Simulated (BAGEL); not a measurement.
**HF/6-31G(d) (density fitting with qzvpp-jkfit, spherical functions) run of CH2ClNSi (SMILES N#C[SiH2]Cl)**

Aim: the energy change on altering one bond length of CH2ClNSi at HF/6-31G* (density fitting with qzvpp-jkfit, spherical functions), from 2 runs. 

The calculation is run with BAGEL 1.2.2.

4 further runs of the same task are left out: 2 that didn't finish, 2 set aside as unsound or not needed.

### Step 1. The structure to begin with

CH2ClNSi: 6 atoms, total charge 0, spin state singlet. SMILES: `N#C[SiH2]Cl`. Geometry: relaxed at PBE0-D4/def2-TZVP.

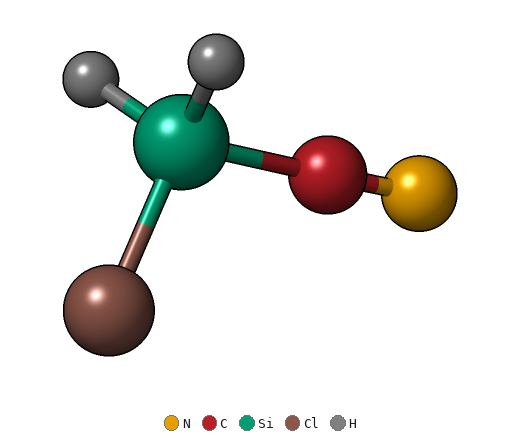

Viewed from a chosen angle; nitrogen amber, carbon red, silicon teal, chlorine brown, hydrogen grey.

### Step 2. The energy at HF/6-31G(d) (density fitting with qzvpp-jkfit, spherical functions)

input.json

```json
{ "bagel": [

{
  "title": "molecule",
  "basis": "6-31gs.json",
  "df_basis": "qzvpp-jkfit",
  "angstrom": "true",
  "geometry": [
    { "atom": "N", "xyz": [    0.718400,   -2.181700,    0.871400 ] },
    { "atom": "C", "xyz": [    0.411500,   -1.147500,    0.468400 ] },
    { "atom": "Si", "xyz": [   -0.052400,    0.521300,   -0.167200 ] },
    { "atom": "Cl", "xyz": [   -1.890800,    0.388400,   -1.028300 ] },
    { "atom": "H", "xyz": [    0.951900,    0.912500,   -1.173900 ] },
    { "atom": "H", "xyz": [   -0.096700,    1.443000,    0.983200 ] }
  ]
},
{ "title": "hf" },
{ "title": "print", "file": "orbitals.molden", "orbitals": "true" }

]}
```

The basis set 6-31G* is read from a file made from the Basis Set Exchange's data (not shown).

Command:

```console
$ BAGEL_NUM_THREADS=1 BAGEL input.json > input.out
```

Output:

```text
* using 1 threads per process

  ===============================================================
  ===============================================================

  *** Geometry ***

  { "atom" : "N", "xyz" : [      1.357579,     -4.122815,      1.646707 ] },
  { "atom" : "C", "xyz" : [      0.777622,     -2.168461,      0.885148 ] },
  { "atom" : "Si", "xyz" : [     -0.099022,      0.985114,     -0.315962 ] },
  { "atom" : "Cl", "xyz" : [     -3.573094,      0.733970,     -1.943205 ] },
  { "atom" : "H", "xyz" : [      1.798830,      1.724375,     -2.218349 ] },
  { "atom" : "H", "xyz" : [     -0.182737,      2.726875,      1.857979 ] },

  Number of auxiliary basis functions:      444

  Since a DF basis is specified, we compute 2- and 3-index integrals:
    o Being stored without compression. Storage requirement is 0.016 GB

  Number of basis functions:       68
  Number of electrons      :       46

    * METHOD: MOLECULE                             0.15

  *** RHF ***

  === Nuclear Repulsion ===
   175.8564385032

      * DIIS with orbital gradients will be used.

  === RHF iteration (6-31gs.json) ===
      0       -841.70989059          0.02395613           0.04
      1       -841.78478414          0.02225809           0.04
      2       -841.92238751          0.00207604           0.04
      3       -841.92467727          0.00067257           0.04
      4       -841.92490329          0.00011671           0.04
      5       -841.92491410          0.00003755           0.04
      6       -841.92491487          0.00000826           0.04
      7       -841.92491490          0.00000196           0.04
      8       -841.92491490          0.00000102           0.04
      9       -841.92491491          0.00000028           0.04
     10       -841.92491491          0.00000016           0.04
     11       -841.92491491          0.00000005           0.04
     12       -841.92491491          0.00000002           0.04
     13       -841.92491491          0.00000001           0.04
    * SCF iteration converged.

    * Permanent dipole moment:
           (   -0.205390,    -1.222480,     0.200155) a.u.

    * METHOD: HF                                   0.64

    * METHOD: PRINT                                0.01

  ===============================================================
```

It took 0.97 s on 1 thread of Arm Neoverse V2, shared host; peak memory 0.093 GiB.

### Step 3. The distorted shape at the same level

input.json

```json
{ "bagel" : [

{
  "title" : "molecule",
  "basis" : "6-31gs.json",
  "df_basis" : "qzvpp-jkfit",
  "angstrom" : true,
  "geometry" : [
    { "atom" : "N", "xyz" : [       0.725046,      -2.319972,       0.698819 ] },
    { "atom" : "C", "xyz" : [       0.418146,      -1.285772,       0.295819 ] },
    { "atom" : "Si", "xyz" : [      -0.045754,       0.383028,      -0.339781 ] },
    { "atom" : "Cl", "xyz" : [      -1.884154,       0.250128,      -1.200881 ] },
    { "atom" : "H", "xyz" : [       0.958546,       0.774228,      -1.346481 ] },
    { "atom" : "H", "xyz" : [      -0.096700,       1.443000,       0.983200 ] }
  ]
},

{ "title" : "hf" },

{ "title" : "print", "file" : "orbitals.molden", "orbitals" : true }

]}
```

The basis set 6-31G* is read from a file made from the Basis Set Exchange's data (not shown).

Command:

```console
$ BAGEL_NUM_THREADS=1 BAGEL input.json > input.out
```

Output:

```text
* using 1 threads per process

  ===============================================================
  ===============================================================

  *** Geometry ***

  { "atom" : "N", "xyz" : [      1.370138,     -4.384112,      1.320577 ] },
  { "atom" : "C", "xyz" : [      0.790181,     -2.429757,      0.559017 ] },
  { "atom" : "Si", "xyz" : [     -0.086463,      0.723818,     -0.642093 ] },
  { "atom" : "Cl", "xyz" : [     -3.560535,      0.472673,     -2.269336 ] },
  { "atom" : "H", "xyz" : [      1.811389,      1.463079,     -2.544480 ] },
  { "atom" : "H", "xyz" : [     -0.182737,      2.726875,      1.857979 ] },

  Number of auxiliary basis functions:      444

  Since a DF basis is specified, we compute 2- and 3-index integrals:
    o Being stored without compression. Storage requirement is 0.016 GB

  Number of basis functions:       68
  Number of electrons      :       46

    * METHOD: MOLECULE                             0.16

  *** RHF ***

  === Nuclear Repulsion ===
   174.9056599392

      * DIIS with orbital gradients will be used.

  === RHF iteration (6-31gs.json) ===
      0       -841.69183545          0.02402745           0.05
      1       -841.76536573          0.02249984           0.04
      2       -841.90619295          0.00207545           0.04
      3       -841.90852093          0.00068176           0.04
      4       -841.90875567          0.00011781           0.04
      5       -841.90876679          0.00003811           0.04
      6       -841.90876759          0.00000890           0.04
      7       -841.90876764          0.00000226           0.04
      8       -841.90876764          0.00000115           0.04
      9       -841.90876764          0.00000032           0.04
     10       -841.90876764          0.00000018           0.04
     11       -841.90876764          0.00000007           0.04
     12       -841.90876764          0.00000002           0.04
     13       -841.90876764          0.00000001           0.04
     14       -841.90876764          0.00000000           0.05
    * SCF iteration converged.

    * Permanent dipole moment:
           (   -0.197550,    -1.127579,     0.303436) a.u.

    * METHOD: HF                                   0.80

    * METHOD: PRINT                                0.01

  ===============================================================
```

Run time: 1.1 s. Hardware: 1 thread of Arm Neoverse V2, shared host; peak memory 0.093 GiB.

### Step 4. Outcome

Level: HF/6-31G* (density fitting with qzvpp-jkfit, spherical functions).

| quantity | value |
| --- | --- |
| first shape: total energy | -841.92491 Eh |
| first shape: dipole moment | 3.19 D |
| first shape: HOMO energy | -12.88 eV |
| first shape: LUMO energy | 2.23 eV |
| first shape: HOMO–LUMO gap | 15.10 eV |
| distorted shape: total energy | -841.90877 Eh |
| distorted shape: dipole moment | 3.01 D |
| distorted shape: HOMO energy | -12.64 eV |
| distorted shape: LUMO energy | 2.18 eV |
| distorted shape: HOMO–LUMO gap | 14.82 eV |
| energy change with the Si3–H6 bond stretched from 1.475 to 1.696 Å | 0.439 eV |

In words: With the Si3–H6 bond stretched from 1.475 to 1.696 Å the energy rises by 0.44 eV (10.1 kcal/mol). The first shape isn't relaxed at this level, so the change isn't measured from a minimum.
